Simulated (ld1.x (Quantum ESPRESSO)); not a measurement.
**Pseudopotential generation for Co: ultrasoft, PBE**

Do these settings give a usable potential? It is generated, then checked for transferability, scattering, ghosts and hardness.

Program: ld1.x (Quantum ESPRESSO) 7.5. Reference atom: PBE, scalar-relativistic, spherical and spin-unpolarised. All values are calculated.

## (1) The atom and the settings

Typed settings, in words:

```json
{"element": "cobalt (Co, Z = 27)", "type": "ultrasoft", "frozen core": "[Ne]", "valence charge": "17", "reference configuration": "3s2 3p6 3d7 4s2 4p0", "partial waves": "3s (bound): rcut 1.05, rcutus 1.10 bohr; 4s (bound): rcut 1.05, rcutus 1.10 bohr; 3p (bound): rcut 1.15, rcutus 1.55 bohr; 4p (bound, empty): rcut 1.15, rcutus 1.55 bohr; 3d (bound): rcut 1.45, rcutus 1.75 bohr; 3d channel at -0.1 Ry: rcut 1.45, rcutus 1.75 bohr", "local potential": "all-electron potential smoothed inside 0.90 bohr (lloc = -1)", "core correction": "not asked for", "augmentation charge": "PSQ, radius 0.95 bohr"}
```

## (2) Generation

Co.in

```
 &input
   title='Co', zed=27., rel=1, dft='PBE', iswitch=3,
   config='[Ar] 3d7 4s2 4p0',
   nld=3, rlderiv=1.90, eminld=-10.0, emaxld=5.0, deld=0.04
 /
 &inputp
   pseudotype=3, tm=.true., lloc=-1, rcloc=0.90,
   nlcc=.false.,
   which_augfun='PSQ', rmatch_augfun=0.95,
   file_pseudopw='Co.UPF', file_wfcaegen='ae.wfc', file_wfcncgen='nc.wfc', file_beta='beta', file_chi='chi', file_wfcusgen='us.wfc'
 /
6
3S  1  0   2.00   0.00  1.05  1.10  0.0
4S  2  0   2.00   0.00  1.05  1.10  0.0
3P  2  1   6.00   0.00  1.15  1.55  0.0
4P  3  1   0.00   0.00  1.15  1.55  0.0
3D  3  2   7.00   0.00  1.45  1.75  0.0
3D  3  2   0.00  -0.10  1.45  1.75  0.0
 &test
   configts(1)='3s2 3p6 3d7 4s2 4p0'
 /
```

Launch:

```console
$ ld1.x < Co.in > Co.out
```

What the program wrote to Co.out (without the banner and most projector matrices):

```text
     Program LD1 v.7.5
     --------------------------- All-electron run ----------------------------

     Co
     scalar relativistic calculation

     atomic number is 27.00
     dft =PBE   lsd =0 sic =0 latt =0  beta=0.20 tr2=1.0E-14
     Exchange-correlation= PBE
                           (   1   4   3   4   0   0   0)
     mesh =1193 r(mesh) =  99.89935 a.u. xmin = -7.00 dx = 0.01250
     1 Ry =  13.60569312 eV, c = 137.03599908

     n l     nl                  e(Ry)          e(Ha)          e(eV)
     1 0     1S 1( 2.00)      -558.0826      -279.0413     -7593.1006
     2 0     2S 1( 2.00)       -66.0755       -33.0378      -899.0036
     2 1     2P 1( 6.00)       -56.5897       -28.2948      -769.9416
     3 0     3S 1( 2.00)        -7.5266        -3.7633      -102.4044
     3 1     3P 1( 6.00)        -4.8242        -2.4121       -65.6364
     3 2     3D 1( 7.00)        -0.6030        -0.3015        -8.2040
     4 0     4S 1( 2.00)        -0.4020        -0.2010        -5.4697
     4 1     4P 1( 0.00)        -0.0938        -0.0469        -1.2766

     final scf error:  8.6E-15 reached in  32 iterations

     Etot =   -2786.294851 Ry,   -1393.147426 Ha,  -37909.472698 eV

     Ekin =    2822.267919 Ry,    1411.133959 Ha,   38398.911213 eV
     Encl =   -6674.713191 Ry,   -3337.356595 Ha,  -90814.099355 eV
     Eh   =    1184.776043 Ry,     592.388022 Ha,   16119.699266 eV
     Exc  =    -118.625623 Ry,     -59.312811 Ha,   -1613.983821 eV

     normalization and overlap integrals

     s(1S/1S) =  1.000000  <r> =   0.0562  <r2> =    0.0042  r(max) =   0.0366
     s(2S/2S) =  1.000000  <r> =   0.2555  <r2> =    0.0770  r(max) =   0.2131
     s(2P/2P) =  1.000000  <r> =   0.2250  <r2> =    0.0622  r(max) =   0.1723
     s(3S/3S) =  1.000000  <r> =   0.7736  <r2> =    0.6913  r(max) =   0.6648
     s(3P/3P) =  1.000000  <r> =   0.8160  <r2> =    0.7864  r(max) =   0.6816
     s(3D/3D) =  1.000000  <r> =   1.0711  <r2> =    1.5569  r(max) =   0.6648
     s(4S/4S) =  1.000000  <r> =   2.8937  <r2> =    9.7888  r(max) =   2.3202
     s(4P/4P) =  1.000000  <r> =   4.4224  <r2> =   23.7598  r(max) =   3.2517

     ------------------------ End of All-electron run ------------------------

     --------------------- Generating US pseudopotential ---------------------

      Generating local potential from pseudized AE potential:
      Matching radius rcloc =   0.9000

      Local pseudo, rcloc= 0.909 Estimated cut-off energy=    30.01 Ry
      Wfc-us  3S rcutus= 1.110  Estimated cut-off energy=    42.40 Ry
      Wfc-us  4S rcutus= 1.110  Estimated cut-off energy=    81.20 Ry
      Wfc-us  3P rcutus= 1.536  Estimated cut-off energy=    36.44 Ry
      Wfc-us  4P rcutus= 1.536  Estimated cut-off energy=    69.07 Ry
      Wfc-us  3D rcutus= 1.740  Estimated cut-off energy=    38.68 Ry
      Wfc-us  3D rcutus= 1.740  Estimated cut-off energy=    49.43 Ry

     Q pseudized with Bessel functions
     Expected ecutrho=     417.3264 due to l1=  2   l2=  2

     ------------------- End of pseudopotential generation -------------------

     [... the all-electron block is printed once more ...]


     Computing logarithmic derivative in   1.91158
     Computing logarithmic derivative in   1.91158
     Computing the partial wave expansion
     R is outside the sphere for l=    0 j= 0.00
     R is outside the sphere for l=    0 j= 0.00
     R is outside the sphere for l=    1 j= 0.00
     R is outside the sphere for l=    1 j= 0.00
     R is outside the sphere for l=    2 j= 0.00
     R is outside the sphere for l=    2 j= 0.00

     ---------------------- Testing the pseudopotential ----------------------

     Co
     scalar relativistic calculation

     atomic number is 27.00   valence charge is 17.00
     dft =PBE   lsd =0 sic =0 latt =0  beta=0.20 tr2=1.0E-14
     mesh =1193 r(mesh) =  99.89935 xmin = -7.00 dx = 0.01250

     n l     nl             e AE (Ry)        e PS (Ry)    De AE-PS (Ry)
     1 0     3S   1( 2.00)       -7.52658       -7.52634       -0.00024
     2 1     3P   1( 6.00)       -4.82419       -4.82398       -0.00021
     3 2     3D   1( 7.00)       -0.60298       -0.60281       -0.00017
     2 0     4S   1( 2.00)       -0.40202       -0.40202        0.00000
     3 1     4P   1( 0.00)       -0.09383       -0.09383       -0.00001

     eps = 4.9E-15  iter = 26

     Etot =   -2786.294851 Ry,   -1393.147426 Ha,  -37909.472698 eV
     Etotps =  -290.518030 Ry,    -145.259015 Ha,   -3952.699167 eV

     Ekin =      52.782275 Ry,      26.391137 Ha,     718.139430 eV
     Encl =    -672.983977 Ry,    -336.491989 Ha,   -9156.413470 eV
     Ehrt =     250.333793 Ry,     125.166897 Ha,    3405.964772 eV
     Ecxc =     -29.140067 Ry,     -14.570033 Ha,    -396.470803 eV
     Epseu=     108.489945 Ry,      54.244973 Ha,    1476.080904 eV

     ---------------------- End of pseudopotential test ----------------------
```

It took 2.3 s on 1 thread of Neoverse-V1, shared host. This counts the later configuration tests of the new file too.

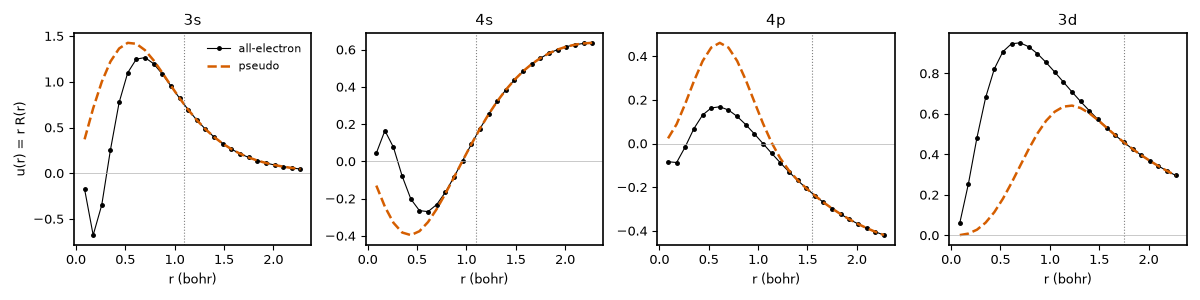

All-electron and pseudo partial waves (3s, 4s, 4p, 3d), with the matching radii dotted. The curves join 26 sampled radii, too few to resolve the innermost nodes.

## (3) Testing the new file in other configurations

Co.test.in

```
 &input
   title='Co', zed=27., rel=1, dft='PBE', iswitch=2,
   config='[Ar] 3d7 4s2 4p0'
 /
 &test
   file_pseudo='Co.UPF', nconf=8,
   configts(1)='3s2 3p6 3d7 4s2 4p0',
   configts(2)='3s2 3p6 3d7 4s1 4p0',
   configts(3)='3s2 3p6 3d7 4s0 4p0',
   configts(4)='3s2 3p6 3d6 4s0 4p0',
   configts(5)='3s2 3p5 3d7 4s2 4p0',
   configts(6)='3s1 3p6 3d7 4s2 4p0',
   configts(7)='3s2 3p6 3d7 4s1.5 4p0',
   configts(8)='3s2 3p6 3d6 4s2 4p0'
 /
```

Launch:

```console
$ ld1.x < Co.test.in > Co.test.out
```

Co.test.out, the pseudopotential blocks, each with the warnings that came before it:

```text
     ---------------------- Testing the pseudopotential ----------------------

     Co
     scalar relativistic calculation

     atomic number is 27.00   valence charge is 17.00
     dft =PBE   lsd =0 sic =0 latt =0  beta=0.20 tr2=1.0E-14
     mesh =1193 r(mesh) =  99.89935 xmin = -7.00 dx = 0.01250

     n l     nl             e AE (Ry)        e PS (Ry)    De AE-PS (Ry)
     1 0     3S   1( 2.00)       -7.52658       -7.52634       -0.00024
     2 1     3P   1( 6.00)       -4.82419       -4.82398       -0.00021
     3 2     3D   1( 7.00)       -0.60298       -0.60281       -0.00017
     2 0     4S   1( 2.00)       -0.40202       -0.40202        0.00000
     3 1     4P   1( 0.00)       -0.09383       -0.09383       -0.00001

     eps = 8.1E-15  iter = 26

     Etot =   -2786.294851 Ry,   -1393.147426 Ha,  -37909.472698 eV
     Etotps =  -290.518030 Ry,    -145.259015 Ha,   -3952.699166 eV

     Ekin =      52.782276 Ry,      26.391138 Ha,     718.139452 eV
     Encl =    -672.983978 Ry,    -336.491989 Ha,   -9156.413485 eV
     Ehrt =     250.333794 Ry,     125.166897 Ha,    3405.964774 eV
     Ecxc =     -29.140067 Ry,     -14.570033 Ha,    -396.470803 eV
     Epseu=     108.489945 Ry,      54.244972 Ha,    1476.080896 eV

     ---------------------- End of pseudopotential test ----------------------

     Warning: convergence not achieved
     Warning: n=2, l=1 expected 0 nodes, found 1
     ---------------------- Testing the pseudopotential ----------------------

     Co
     [...]
     n l     nl             e AE (Ry)        e PS (Ry)    De AE-PS (Ry)
     1 0     3S   1( 2.00)       -8.17488       -8.24682        0.07194  !
     2 1     3P   1( 6.00)       -5.47350       -5.52960        0.05610  !
     3 2     3D   1( 7.00)       -1.24646       -1.29919        0.05273  !
     2 0     4S   1( 1.00)       -0.93803       -0.92837       -0.00966  !
     3 1     4P   1( 0.00)       -0.54886       -0.54764       -0.00122

     eps = 8.5E-01  iter =201

     Etot =   -2785.631149 Ry,   -1392.815574 Ha,  -37900.442564 eV
     Etotps =  -290.222507 Ry,    -145.111253 Ha,   -3948.678361 eV
     dEtot_ae =       0.663703 Ry
     dEtot_ps =       0.295524 Ry,   Delta E=       0.368179 Ry

     [...]
     ---------------------- End of pseudopotential test ----------------------

     Warning: convergence not achieved
     ---------------------- Testing the pseudopotential ----------------------

     Co
     [...]
     n l     nl             e AE (Ry)        e PS (Ry)    De AE-PS (Ry)
     1 0     3S   1( 2.00)       -8.92863       -8.98473        0.05610  !
     2 1     3P   1( 6.00)       -6.22769       -6.27196        0.04427  !
     3 2     3D   1( 7.00)       -1.98916       -2.03090        0.04174  !
     2 0     4S   1( 0.00)       -1.53869       -1.52796       -0.01073  !
     3 1     4P   1( 0.00)       -1.07841       -1.07592       -0.00249

     eps = 1.1E-01  iter =201

     Etot =   -2784.397424 Ry,   -1392.198712 Ha,  -37883.656885 eV
     Etotps =  -288.962859 Ry,    -144.481429 Ha,   -3931.539982 eV
     dEtot_ae =       1.897427 Ry
     dEtot_ps =       1.555171 Ry,   Delta E=       0.342256 Ry

     [...]
     ---------------------- End of pseudopotential test ----------------------
```

7 tests gave no usable energy difference (3s2 3p6 3d7 4s1 4p0; 3s2 3p6 3d7 4s0 4p0; 3s2 3p6 3d6 4s0 4p0; 3s2 3p5 3d7 4s2 4p0; others); the test run stopped with "negative rho".

## (4) Scattering by logarithmic derivatives

Taken from the files of the generation run. The phase is arctan(r·u′/u) with u = r·R, unwrapped, with energies in Ry. A pole is an energy at which the radial function vanishes at the test radius. The pseudo phase is shifted by a multiple of π to meet the all-electron one at the reference energy. Levels narrower than the energy grid can be missing from the poles. Left out: s, p, where the overlap operator is not positive , so their phases aren't trusted. The last column is the largest difference on the grid between −1 and +1 Ry.

| channel | radius (bohr) | reference (Ry) | poles AE | poles PS | window around the reference with phases within 0.05 rad (Ry) | largest difference near zero (rad) |
| --- | --- | --- | --- | --- | --- | --- |
| d | 1.91 | -0.60 | -0.17 | -0.17 | the whole range | 0.001 |

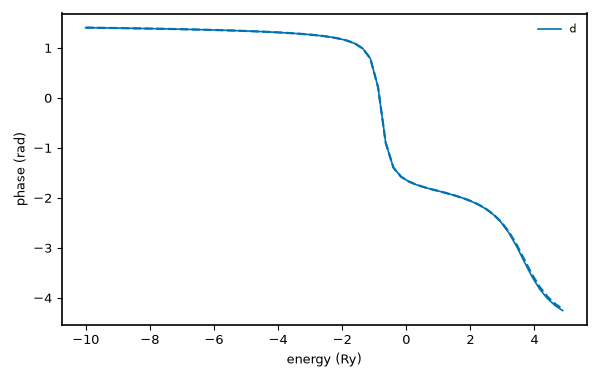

All-electron (solid) and pseudo (dashed) phases against energy.

## (5) Cutoff and ghost test in a Bessel basis

This step uses the generator's waves and projectors in a separate script. Basis: spherical Bessel functions vanishing at 20 bohr, q² up to the cutoff; potential fixed at the reference.

No cutoffs are read. The overlap operator is not positive in s, p (lowest eigenvalue -2.067), so the test is not defined there. The ghost test is not conclusive.

## (6) Summary of results

| quantity | value |
| --- | --- |
| cutoffs | not determined |
| bound ghosts | not determined |
| configuration tests | no usable energy difference |
| largest phase difference near zero energy, channels read | 0.001 rad |
| lowest eigenvalue of the overlap (Bessel basis) | -2.067 (s) |
| density cutoff estimated by the generator | 417 Ry |

The overlap operator is not positive definite in s, p, so a plane-wave run would break down once the basis is large enough. The test run broke off, so later configurations gave nothing; no test gave an energy difference. No cutoffs are read. Ghosts could not be judged. Near zero energy the phases of the channels with partial waves that could be evaluated agree within 0.001 rad. All of this concerns the isolated atom, not yet a solid.
